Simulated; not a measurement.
# Na4Er: from a guess to a relaxed structure

Where does this trial cell of Na4Er go when cell and atoms are let free?

Method: DFT PBE, scalar-relativistic, plane waves, PAW; 4f electrons in the core of a trivalent norm-conserving potential.

1 further run of the same task is left out (it didn't finish). Runs told in other sessions of the task aren't counted.

## Step 1: The system as given

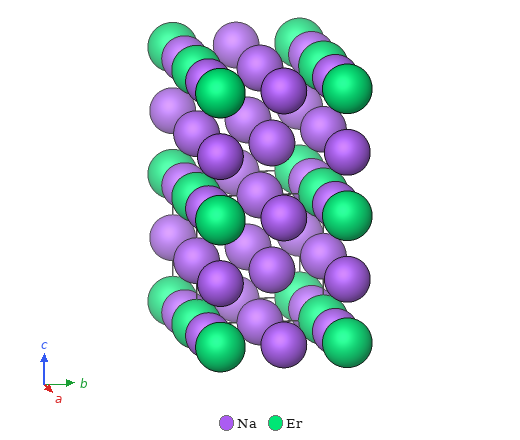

Start, viewed slightly off an axis; sodium purple, erbium green. 2×1×2 cells are drawn. Atoms on the faces are drawn again on the opposite ones.

As a file:

```xyz
5
Lattice="4.6794 0.0000 0.0000 0.0000 4.6794 0.0000 0.0000 0.0000 4.6794" Properties=species:S:1:pos:R:3 pbc="T T T"
Na    2.3397    2.3397    2.3397
Na    2.3397    0.0000    0.0000
Na    0.0000    2.3397    0.0000
Na    0.0000    0.0000    2.3397
Er    0.0000    0.0000    0.0000
```

Recipe of the guess: random cell by space group and Wyckoff sites (Pm-3m, No. 221). Lengths come from tabulated atomic sizes and are only a guess.

## Step 2: A first look at the guess

The input, input.yaml:

```yaml
crystal:
  lattice:
    - [4.67936144, 0.0, 0.0]
    - [0.0, 4.67936144, 0.0]
    - [0.0, 0.0, 4.67936144]
  atoms:
    - { symbol: Na, position: [0.5, 0.5, 0.5] }
    - { symbol: Na, position: [0.5, 0.0, 0.0] }
    - { symbol: Na, position: [0.0, 0.5, 0.0] }
    - { symbol: Na, position: [0.0, 0.0, 0.5] }
    - { symbol: Er, position: [0.0, 0.0, 0.0] }
basis:
  ecutwfc: 770
kpoints:
  mp_grid: { grid: [4, 4, 4] }
hamiltonian:
  xc: pbe
  pseudopotentials:
    kind: paw
    paw: { Er: "pseudopotentials/pbe/nc/lanthanide_3plus/Er.nc.paw" }
scf:
  occupations: { method: gaussian, width: 0.1 }
  lower_state_search: "off"
output:
  forces: true
  stress: true
  eigenvalues: true
```

Command:

```sh
> dft run input.yaml --threads 1 --pin off --max-ram 2560MiB --backend cpu --events-out ev --progress --plain --runs-dir out
```

Standard output, cut to the lines that bear on the results:

```text
Warning: RAYON_NUM_THREADS=1 ignored (pool sized by the plan → 1); use --threads N
Er: read from a norm-conserving record beside PAW files; such a site has no one-centre terms, and under a hybrid no exact exchange with its core (scaled_semilocal), whatever hamiltonian.pseudopotentials.frozen_core_exchange says
[...]
Pseudopotentials: kind: paw
Pseudopotential: Na, paw, valence charge 9, recommended cutoff 420 eV (normal), Na.paw
Pseudopotential: Er, nc, valence charge 11, recommended cutoff 761.918815 eV (normal), <dir>
Functional definition: PBE
[...]
Crystal: 5 atoms, lattice volume = 102.461 Å³
Basis set: ecut = 770 eV, 4945 PW (Γ), exchange–correlation on 90×90×90 points (8 copies of the dense FFT grid, shifted against one another)
[...]
SCF converged after 8 iterations
Free energy (F): -7163.479815 eV
[...]
E sigma→0 (E₀):  -7163.469917 eV
Entropy (-TS):   -0.019797 eV (-3.959 meV/atom)
Fermi energy:    7.083501 eV
[...]
--- Forces (eV/Å), atoms counted from 1 ---
  atom   1  Na     0.00000000    -0.00000000     0.00000000
  atom   2  Na     0.00000000    -0.00000000     0.00000000
  atom   3  Na     0.00000000     0.00000000    -0.00000000
  atom   4  Na     0.00000000    -0.00000000    -0.00000000
  atom   5  Er    -0.00000000     0.00000000     0.00000000
[...]
--- Stress (GPa, compression-positive) ---
       26.016324       0.000000       0.000000
        0.000000      26.016324       0.000000
        0.000000       0.000000      26.016324
  P = ⅓ Tr σ = 26.0163 GPa (260.163 kbar)
--- Band table (eV; the first three rows and the last of 10) ---
[...]
```

Wall time 6.3 s (1 thread of Intel Xeon at 2.50GHz (Skylake/Cascade Lake), shared host); peak memory 0.41 GiB.

Read-out: pressure 26.0 GPa, largest force 0.00 eV/Å, gap on this mesh none (metal). A guess like this is first relaxed loosely on the coarse mesh.

## Step 3: Coarse relaxation

input.yaml: that of step 2 with these lines changed.

```diff
@@ -27 +27,6 @@
   eigenvalues: true
+relax:
+  adjacent_minimum: "off"
+  f_tol: 0.04
+  max_steps: 70
+  cell: { stress_tol: 0.4 }
```

Command:

```sh
> dft run input.yaml --threads 1 --pin off --max-ram 2560MiB --backend cpu --events-out ev --progress --plain --runs-dir out
```

Standard output:

```text
Warning: RAYON_NUM_THREADS=1 ignored (pool sized by the plan → 1); use --threads N
Er: read from a norm-conserving record beside PAW files; such a site has no one-centre terms, and under a hybrid no exact exchange with its core (scaled_semilocal), whatever hamiltonian.pseudopotentials.frozen_core_exchange says
Engine: dft, x86_64-unknown-linux-gnu
[... 4 set-up lines as earlier in the session ...]
  parameter kappa = 0.804
  parameter beta = 0.06672455060314922
  exchange = pbe_x(kappa = kappa, mu = beta*pi^2/3)
  correlation = pbe_c(beta = beta)
Crystal: 5 atoms, lattice volume = 102.461 Å³
Basis set: ecut = 770 eV, 4945 PW (Γ), exchange–correlation on 90×90×90 points (8 copies of the dense FFT grid, shifted against one another)
Bands: 29, of which v1, the nominal top of the filled ones, is band 24 counted from 1 (23 counted from 0)
Symmetry: 48 space group operations
Space group: Pm-3m (ITA 221), of the structure as read, at distance tolerance 4.7e-5 Å
k-points: 10 of 64
Non-local potential: Na, projectors of the file, l = 0: 3, l = 1: 2, l = 2: 1
Non-local potential: Er, projectors of the file, l = 0: 2, l = 1: 2, l = 2: 2, l = 3: 1
PAW form: soft (Blöchl's): semilocal exchange-correlation on the pseudo side does not see the compensation charge
PAW one-centre angular grid: Na, 110 points (default); XC on 64 Gauss nodes
Initial density: superposition of atomic densities (chi_scale 0.1, normalization cell, long waves kept (reshape's long-wave potential 0.00 eV rms))
Initial wavefunctions: pseudopotential atomic-orbital guess
Functional: x = pbe(κ = 0.804, μ = 0.2195149727645171), c = pbe(β = 0.06672455060314922)
SCF iter   1: F=—  HF=-7163.601975 eV  |F-HF|=—  |Δ(HF+E_count)|=         —  Δρ=2.12e-2  dr2=5.46e-1  ethr=3.10e-3  ⟨swp⟩=5.7  Hψ=1190  notcnv=0
preconditioner: auto → Kerker (q_TF=auto, 2.396 Å⁻¹)  [metal: Δε(μ)=0.102 eV  Ē_g=2.818 eV  σ=0.100 eV  W_gap=0.47  n_scr=26 (ndim 8)  ℏωp=9.7 eV  f_vac=0.000  D(μ)=5.40/eV (n_scr^D=56)]
SCF iter   2: F=—  HF=-7163.530398 eV  |F-HF|=—  |Δ(HF+E_count)|=   7.16e-2  Δρ=1.28e-2  dr2=1.97e-1  ethr=1.16e-3  ⟨swp⟩=2.1  Hψ=408  notcnv=0  defer=3
SCF iter   3: F=—  HF=-7163.481713 eV  |F-HF|=—  |Δ(HF+E_count)|=   4.87e-2  Δρ=2.68e-3  dr2=9.79e-3  ethr=4.20e-4  ⟨swp⟩=2.2  Hψ=357  notcnv=0  defer=3
SCF iter   4: F=—  HF=-7163.480029 eV  |F-HF|=—  |Δ(HF+E_count)|=   1.68e-3  Δρ=1.01e-3  dr2=9.61e-4  ethr=2.08e-5  ⟨swp⟩=2.0  Hψ=436  notcnv=0  defer=3
SCF iter   5: F=—  HF=-7163.479862 eV  |F-HF|=—  |Δ(HF+E_count)|=   1.66e-4  Δρ=2.16e-4  dr2=8.38e-5  ethr=2.05e-6  ⟨swp⟩=2.3  Hψ=523  notcnv=0  defer=3
SCF iter   6: F=—  HF=-7163.479816 eV  |F-HF|=—  |Δ(HF+E_count)|=   4.62e-5  Δρ=5.96e-5  dr2=4.49e-6  ethr=1.78e-7  ⟨swp⟩=2.0  Hψ=324  notcnv=0  defer=4
SCF iter   7: F=—  HF=-7163.479815 eV  |F-HF|=—  |Δ(HF+E_count)|=   4.83e-7  Δρ=2.14e-5  dr2=5.51e-7  ethr=9.56e-9  ⟨swp⟩=2.0  Hψ=478  notcnv=0  defer=4
SCF iter   8: F=-7163.479815 eV  HF=-7163.479815 eV  |F-HF|=6.71e-8  |Δ(HF+E_count)|=   6.50e-8  Δρ=8.41e-6  dr2=7.86e-8  ethr=2.13e-10  ⟨swp⟩=7.8  Hψ=1266  notcnv=0
SCF 1 converged in 8 iterations: F = -7163.479815 eV  dr2 = 7.86e-8
relax step   1: F+E_penalty+E_count = -7163.47981533 eV  Δ(F+E_penalty+E_count) = +0.000e0 eV  max|allowed force component| = 2.424e-29 eV/Å  Δτ_max = 0.0000 Å  P = +26.016 GPa  Ω = 102.461 Å³  (8 SCF iters, dr2 threshold 1.00e-7 eV, accepted)
Crystal: 5 atoms, lattice volume = 118.189 Å³
Basis set: ecut = 770 eV, 5743 PW (Γ), exchange–correlation on 90×90×90 points (8 copies of the dense FFT grid, shifted against one another)
Initial density: handed on by an earlier stage of this run
Initial wavefunctions: those handed on with the density
iter 1 solved again at ethr=1.94e-4 eV; its pass at ethr=3.10e-3 eV (dr2=9.10e-2 eV) is discarded
SCF iter   1: F=—  HF=-7165.580778 eV  |F-HF|=—  |Δ(HF+E_count)|=         —  Δρ=6.23e-3  dr2=9.07e-2  ethr=1.94e-4  ⟨swp⟩=1.3  Hψ=1628  notcnv=0
preconditioner: auto → Kerker (q_TF=auto, 2.340 Å⁻¹)  [metal: Δε(μ)=0.077 eV  Ē_g=2.714 eV  σ=0.100 eV  W_gap=0.39  n_scr=26 (ndim 8)  ℏωp=9.0 eV  f_vac=0.000  D(μ)=3.79/eV (n_scr^D=26)]
SCF iter   2: F=—  HF=-7165.564401 eV  |F-HF|=—  |Δ(HF+E_count)|=   1.64e-2  Δρ=3.71e-3  dr2=3.01e-2  ethr=1.93e-4  ⟨swp⟩=1.8  Hψ=311  notcnv=0
SCF iter   3: F=—  HF=-7165.556980 eV  |F-HF|=—  |Δ(HF+E_count)|=   7.42e-3  Δρ=7.85e-4  dr2=1.02e-3  ethr=6.41e-5  ⟨swp⟩=2.0  Hψ=328  notcnv=0
SCF iter   4: F=—  HF=-7165.556805 eV  |F-HF|=—  |Δ(HF+E_count)|=   1.75e-4  Δρ=3.67e-4  dr2=1.48e-4  ethr=2.16e-6  ⟨swp⟩=2.4  Hψ=498  notcnv=0
SCF iter   5: F=—  HF=-7165.556716 eV  |F-HF|=—  |Δ(HF+E_count)|=   8.92e-5  Δρ=5.03e-5  dr2=3.38e-6  ethr=3.15e-7  ⟨swp⟩=2.5  Hψ=524  notcnv=0
SCF iter   6: F=—  HF=-7165.556716 eV  |F-HF|=—  |Δ(HF+E_count)|=   1.80e-8  Δρ=1.32e-5  dr2=5.45e-7  ethr=1.06e-9  ⟨swp⟩=6.9  Hψ=1290  notcnv=0
SCF iter   7: F=-7165.556716 eV  HF=-7165.556716 eV  |F-HF|=2.48e-9  |Δ(HF+E_count)|=   5.75e-8  Δρ=4.60e-6  dr2=3.57e-8  ethr=1.06e-9  ⟨swp⟩=4.0  Hψ=837  notcnv=0
SCF 2 converged in 7 iterations: F = -7165.556716 eV  dr2 = 3.57e-8
relax step   2: F+E_penalty+E_count = -7165.55671600 eV  Δ(F+E_penalty+E_count) = -2.077e0 eV  max|allowed force component| = 2.328e-29 eV/Å  Δτ_max = 0.0000 Å  P = +17.188 GPa  Ω = 118.189 Å³  energy of the carried Pulay correction = -3.463e-4 eV  (7 SCF iters, dr2 threshold 5.00e-7 eV, accepted)
Crystal: 5 atoms, lattice volume = 135.448 Å³
Basis set: ecut = 770 eV, 6619 PW (Γ), exchange–correlation on 90×90×90 points (8 copies of the dense FFT grid, shifted against one another)
iter 1 solved again at ethr=1.78e-4 eV; its pass at ethr=3.10e-3 eV (dr2=8.37e-2 eV) is discarded
SCF iter   1: F=—  HF=-7167.082140 eV  |F-HF|=—  |Δ(HF+E_count)|=         —  Δρ=5.95e-3  dr2=8.26e-2  ethr=1.78e-4  ⟨swp⟩=1.2  Hψ=1585  notcnv=0
preconditioner: auto → Kerker (q_TF=auto, 2.287 Å⁻¹)  [metal: Δε(μ)=0.022 eV  Ē_g=2.480 eV  σ=0.100 eV  W_gap=0.12  n_scr=26 (ndim 8)  ℏωp=8.4 eV  f_vac=0.000  D(μ)=5.24/eV (n_scr^D=32)]
SCF iter   2: F=—  HF=-7167.070498 eV  |F-HF|=—  |Δ(HF+E_count)|=   1.16e-2  Δρ=3.56e-3  dr2=2.68e-2  ethr=1.76e-4  ⟨swp⟩=1.8  Hψ=307  notcnv=0
SCF iter   3: F=—  HF=-7167.065777 eV  |F-HF|=—  |Δ(HF+E_count)|=   4.72e-3  Δρ=7.98e-4  dr2=1.30e-3  ethr=5.71e-5  ⟨swp⟩=2.0  Hψ=328  notcnv=0
SCF iter   4: F=—  HF=-7167.065601 eV  |F-HF|=—  |Δ(HF+E_count)|=   1.76e-4  Δρ=3.61e-4  dr2=1.24e-4  ethr=2.78e-6  ⟨swp⟩=2.3  Hψ=473  notcnv=0
SCF iter   5: F=—  HF=-7167.065524 eV  |F-HF|=—  |Δ(HF+E_count)|=   7.72e-5  Δρ=6.87e-5  dr2=8.52e-6  ethr=2.65e-7  ⟨swp⟩=2.1  Hψ=480  notcnv=0
SCF iter   6: F=—  HF=-7167.065525 eV  |F-HF|=—  |Δ(HF+E_count)|=   7.60e-7  Δρ=1.38e-5  dr2=6.40e-7  ethr=1.81e-8  ⟨swp⟩=2.0  Hψ=329  notcnv=0
SCF iter   7: F=-7167.065524 eV  HF=-7167.065524 eV  |F-HF|=3.58e-8  |Δ(HF+E_count)|=   6.24e-8  Δρ=5.36e-6  dr2=8.99e-8  ethr=1.06e-9  ⟨swp⟩=5.8  Hψ=1107  notcnv=0
SCF 3 converged in 7 iterations: F = -7167.065524 eV  dr2 = 8.99e-8
relax step   3: F+E_penalty+E_count = -7167.06552442 eV  Δ(F+E_penalty+E_count) = -1.509e0 eV  max|allowed force component| = 5.391e-30 eV/Å  Δτ_max = 0.0000 Å  P = +11.366 GPa  Ω = 135.448 Å³  energy of the carried Pulay correction = -6.741e-4 eV  (7 SCF iters, dr2 threshold 5.00e-7 eV, accepted)
[... from here on, the SCF cycles and remarks between the steps are left out ...]
relax step   4: F+E_penalty+E_count = -7168.15050330 eV  Δ(F+E_penalty+E_count) = -1.085e0 eV  max|allowed force component| = 1.231e-28 eV/Å  Δτ_max = 0.0000 Å  P = +7.302 GPa  Ω = 154.311 Å³  energy of the carried Pulay correction = -9.830e-4 eV  (6 SCF iters, dr2 threshold 5.00e-7 eV, accepted)
relax step   5: F+E_penalty+E_count = -7168.87804132 eV  Δ(F+E_penalty+E_count) = -7.275e-1 eV  max|allowed force component| = 1.892e-29 eV/Å  Δτ_max = 0.0000 Å  P = +4.259 GPa  Ω = 174.849 Å³  energy of the carried Pulay correction = -1.273e-3 eV  (6 SCF iters, dr2 threshold 5.00e-7 eV, accepted)
relax step   6: F+E_penalty+E_count = -7169.31404032 eV  Δ(F+E_penalty+E_count) = -4.360e-1 eV  max|allowed force component| = 2.447e-29 eV/Å  Δτ_max = 0.0000 Å  P = +2.010 GPa  Ω = 197.728 Å³  energy of the carried Pulay correction = -1.552e-3 eV  (7 SCF iters, dr2 threshold 5.00e-7 eV, accepted)
relax step   7: F+E_penalty+E_count = -7169.49329780 eV  Δ(F+E_penalty+E_count) = -1.793e-1 eV  max|allowed force component| = 2.620e-29 eV/Å  Δτ_max = 0.0000 Å  P = +0.422 GPa  Ω = 222.520 Å³  energy of the carried Pulay correction = -1.812e-3 eV  (7 SCF iters, dr2 threshold 5.00e-7 eV, accepted)
relax step   8: F+E_penalty+E_count = -7169.50431528 eV  Δ(F+E_penalty+E_count) = -1.102e-2 eV  max|allowed force component| = 1.912e-29 eV/Å  Δτ_max = 0.0000 Å  P = -0.004 GPa  Ω = 231.214 Å³  energy of the carried Pulay correction = -1.894e-3 eV  (6 SCF iters, dr2 threshold 4.45e-7 eV, accepted)
relax step   9: F+E_penalty+E_count = -7169.90580658 eV  Δ(F+E_penalty+E_count) = -4.015e-1 eV  max|allowed force component| = 2.873e-29 eV/Å  Δτ_max = 0.0000 Å  P = +1.261 GPa  Ω = 231.214 Å³  stress off target by 1.26e0 GPa  SCF on the basis re-selected at this cell (its energy is not comparable with the rows above)  (7 SCF iters)
relax step  10: F+E_penalty+E_count = -7170.04811412 eV  Δ(F+E_penalty+E_count) = -1.423e-1 eV  max|allowed force component| = 1.318e-29 eV/Å  Δτ_max = 0.0000 Å  P = +0.451 GPa  Ω = 258.677 Å³  energy of the carried Pulay correction = -3.971e-4 eV  (7 SCF iters, dr2 threshold 5.00e-7 eV, accepted)
relax step  11: F+E_penalty+E_count = -7170.07527556 eV  Δ(F+E_penalty+E_count) = -2.716e-2 eV  max|allowed force component| = 1.564e-29 eV/Å  Δτ_max = 0.0000 Å  P = -0.049 GPa  Ω = 282.150 Å³  energy of the carried Pulay correction = -7.539e-4 eV  (6 SCF iters, dr2 threshold 5.00e-7 eV, accepted)
iter 1 solved again at ethr=8.51e-8 eV; its pass at ethr=3.10e-3 eV (dr2=4.00e-5 eV) is discarded
SCF iter   1: F=—  HF=-7170.076709 eV  |F-HF|=—  |Δ(HF+E_count)|=         —  Δρ=1.63e-4  dr2=4.56e-6  ethr=8.51e-8  ⟨swp⟩=4.2  Hψ=2253  notcnv=0
preconditioner: auto → Kerker (q_TF=auto, 2.024 Å⁻¹)  [metal: Δε(μ)=0.093 eV  Ē_g=1.657 eV  σ=0.100 eV  W_gap=0.49  n_scr=32 (ndim 8)  ℏωp=5.8 eV  f_vac=0.000  D(μ)=6.47/eV (n_scr^D=32)]
SCF iter   2: F=—  HF=-7170.077821 eV  |F-HF|=—  |Δ(HF+E_count)|=   1.11e-3  Δρ=8.32e-5  dr2=1.10e-6  ethr=9.70e-9  ⟨swp⟩=2.0  Hψ=482  notcnv=0
SCF iter   3: F=—  HF=-7170.078118 eV  |F-HF|=—  |Δ(HF+E_count)|=   2.97e-4  Δρ=1.74e-5  dr2=1.09e-7  ethr=2.35e-9  ⟨swp⟩=2.0  Hψ=483  notcnv=0
SCF iter   4: F=—  HF=-7170.078129 eV  |F-HF|=—  |Δ(HF+E_count)|=   1.15e-5  Δρ=1.50e-6  dr2=2.09e-8  ethr=2.31e-10  ⟨swp⟩=2.0  Hψ=523  notcnv=0
SCF iter   5: F=-7170.078129 eV  HF=-7170.078129 eV  |F-HF|=8.82e-10  |Δ(HF+E_count)|=   1.95e-8  Δρ=6.41e-7  dr2=2.72e-9  ethr=6.81e-12  ⟨swp⟩=3.4  Hψ=1148  notcnv=0
SCF 12 converged in 5 iterations: F = -7170.078129 eV  dr2 = 2.72e-9
relax step  12: F+E_penalty+E_count = -7170.07812926 eV  Δ(F+E_penalty+E_count) = -2.854e-3 eV  max|allowed force component| = 1.232e-29 eV/Å  Δτ_max = 0.0000 Å  P = -0.028 GPa  Ω = 282.150 Å³  stress off target by 2.81e-2 GPa  SCF on the basis re-selected at this cell (its energy is not comparable with the rows above)  (5 SCF iters)
basis re-selected at this cell: Δ(F+E_penalty+E_count) = -2.854e-3 eV, ΔP = +0.021 GPa vs the last step (what re-selecting the basis moved, of the pressure what is left beyond the Pulay correction that the steps carried, after the strain that the cell walked since its last selection, with what the two solves' SCF thresholds leave and, on support functions, any second-order correction that the steps lacked; it is no measure of the basis error at this ecutwfc). This SCF's stress stands 2.81e-2 GPa from its target on what of the cell is left free (relax.cell.stress_tol is 4.00e-1 GPa) and its largest allowed force component is 1.23e-29 eV/Å (relax.f_tol is 4.00e-2 eV/Å): within both
SCF converged after 5 iterations
Free energy (F): -7170.078129 eV
Harris-Foulkes:  -7170.078129 eV  (|F-HF|=8.82e-10)
Internal energy: -7170.045768 eV  (E = F + TS)
E sigma→0 (E₀):  -7170.061949 eV
Entropy (-TS):   -0.032361 eV (-6.472 meV/atom)
Fermi energy:    0.986403 eV
--- Per-component energies (eV) ---
  E_band       = -1249.948998
  E_kinetic    = 778.260473
  E_local      = -7362.965569  (includes V_loc(G=0)·N_el)
  E_nonlocal   = 454.705045
  E_hartree    = 2718.962586
  E_xc         = -461.860451
  E_vxc        = -397.886846  (∫ρ·V_xc dr)
  E_paw        = -1052.757664  (= ΣΔE_a)
  E_vpaw       = -159.988680  (= ΣTr[D̂ρ^β])
  E_aug_tail   = 0.000005  (compensation charges beyond the density's cutoff)
  E_ewald      = -2244.390192
  E_smearing   = -0.032361  (= −TS)
  E_closure    = -0.000000  (closes the sum)
  Σ components = -7170.078129   (vs F -7170.078129, Δ=0.00e0)
--- Forces (eV/Å), atoms counted from 1 ---
  atom   1  Na    -0.00000000    -0.00000000     0.00000000
  atom   2  Na    -0.00000000    -0.00000000     0.00000000
  atom   3  Na    -0.00000000     0.00000000     0.00000000
  atom   4  Na     0.00000000     0.00000000     0.00000000
  atom   5  Er     0.00000000     0.00000000     0.00000000
  max |Σ_I F_I| component: 1.20e-29 eV/Å
--- Stress (GPa, compression-positive) ---
       -0.028135      -0.000000       0.000000
       -0.000000      -0.028135       0.000000
        0.000000       0.000000      -0.028135
  P = ⅓ Tr σ = -0.0281 GPa (-0.281 kbar)
--- Band table (eV; the first three rows and the last of 10) ---
  k-point 0: bands = ["-52.7222", "-51.8994", "-51.8291", "-51.8291", "-51.8278", "-25.6562", "-25.6562", "-25.6562", "-24.6329", "-24.6329", "-24.6329", "-23.7801", "-23.7801", "-23.7801", "-23.7397", "-23.7397", "-23.7397", "-23.7396", "-23.7396", "-23.7396", "-2.1095", "0.8057", "0.8057", "1.5026", "1.7129", "1.7129", "1.7129", "1.7823", "1.7823"]
  k-point 1: bands = ["-52.7222", "-51.8991", "-51.8291", "-51.8291", "-51.8280", "-25.6561", "-25.6561", "-25.6540", "-24.6329", "-24.6329", "-24.6329", "-23.7831", "-23.7801", "-23.7801", "-23.7397", "-23.7397", "-23.7397", "-23.7396", "-23.7396", "-23.7396", "-1.9327", "0.2860", "0.8563", "1.1865", "1.5050", "1.5050", "1.7274", "2.0767", "2.0767"]
  k-point 2: bands = ["-52.7222", "-51.8989", "-51.8291", "-51.8291", "-51.8282", "-25.6561", "-25.6561", "-25.6518", "-24.6329", "-24.6329", "-24.6329", "-23.7862", "-23.7801", "-23.7801", "-23.7397", "-23.7397", "-23.7397", "-23.7397", "-23.7397", "-23.7396", "-1.6743", "-0.3104", "0.9111", "1.3675", "1.4188", "1.4188", "1.7421", "2.2726", "2.2726"]
  k-point 9: bands = ["-52.7222", "-51.8980", "-51.8291", "-51.8291", "-51.8291", "-25.6517", "-25.6517", "-25.6517", "-24.6329", "-24.6329", "-24.6329", "-23.7880", "-23.7853", "-23.7853", "-23.7406", "-23.7406", "-23.7406", "-23.7389", "-23.7389", "-23.7389", "-0.8555", "0.8773", "0.8773", "0.8773", "0.8793", "0.8793", "0.8793", "1.6306", "1.6306"]
--- Relaxed structure (10 steps of the walk, 10 accepted, 2 SCFs on fresh bases) ---
  F+E_penalty+E_count = -7170.07812926 eV   max|allowed force component| = 1.232e-29 eV/Å   (the final SCF, on the basis selected at the relaxed cell)
  cell:  # Å, volume = 282.1498 Å³
    - [6.558833058218445, 3.530620792581757e-33, -3.851859888774472e-33]
    - [1.0269118648783504e-33, 6.558833058218445, 0.0]
    - [-4.3654412072777335e-33, -5.135813185032629e-34, 6.558833058218445]
  atoms:
    - { symbol: Na, position: [0.5, 0.5, 0.5] }
    - { symbol: Na, position: [0.5, -1.0289491256168656e-36, -1.8864067298399954e-36] }
    - { symbol: Na, position: [-1.8864067299886546e-36, 0.5, -1.886406729858701e-36] }
    - { symbol: Na, position: [4.973254105814225e-36, -4.030050740873096e-36, 0.5] }
    - { symbol: Er, position: [8.403084523749984e-36, 4.287288022728724e-38, 6.859660835566596e-37] }
```

It took 2.3 min on 1 thread of Intel Xeon at 2.50GHz (Skylake/Cascade Lake), shared host; peak memory 0.66 GiB.

Relaxation path:

```csv
step,E - E(step 1) (eV/cell),largest force component (eV/Å),pressure (GPa),volume (Å³)
1,0.0000,0.0000,26.02,102.46
2,-2.0769,0.0000,17.19,118.19
3,-3.5857,0.0000,11.37,135.45
4,-4.6707,0.0000,7.30,154.31
5,-5.3982,0.0000,4.26,174.85
6,-5.8342,0.0000,2.01,197.73
7,-6.0135,0.0000,0.42,222.52
8,-6.0245,0.0000,0.00,231.21
9,-6.4260,0.0000,1.26,231.21
10,-6.5683,0.0000,0.45,258.68
11,-6.5955,0.0000,-0.05,282.15
12,-6.5983,0.0000,-0.03,282.15
```

Step 1 is the start. Steps 9, 12 each repeat the geometry before them on a plane-wave basis chosen anew, so the energy can jump there without any move.

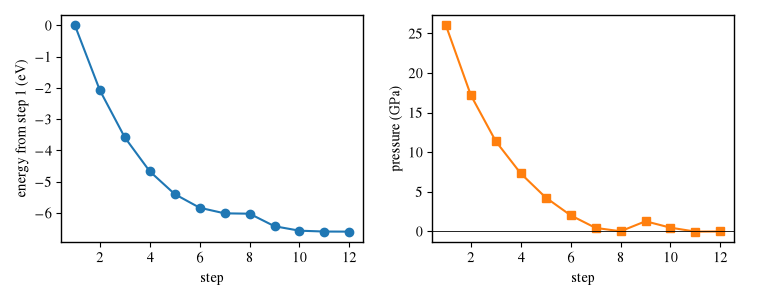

Energy and pressure along the relaxation.

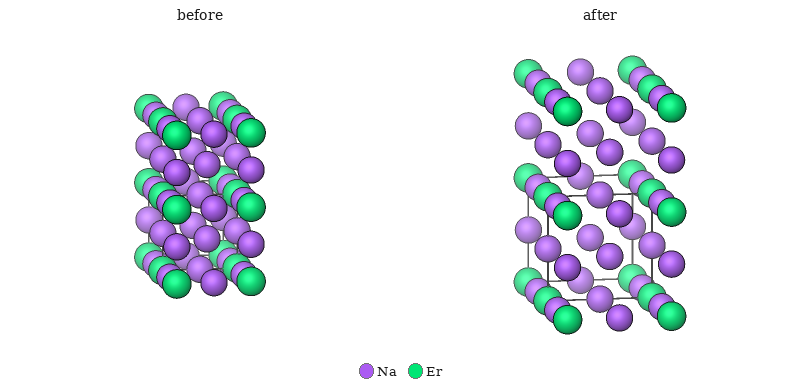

The structure before (left) and after (right) the relaxation, drawn at the same scale.

|  | before | after | change |
| --- | --- | --- | --- |
| a (Å) | 4.679 | 6.559 | +40.2 % |
| b (Å) | 4.679 | 6.559 | +40.2 % |
| c (Å) | 4.679 | 6.559 | +40.2 % |
| volume (Å³/atom) | 20.49 | 56.43 | +175.4 % |
| shortest distance (Å) | 2.340 | 3.279 | +40.2 % |
| space group (0.01 Å) | Pm-3m | Pm-3m | same |

Forces and stress were held to the start's 48 operations: a distortion of lower symmetry was not tested.

[end of part 1 of 2]
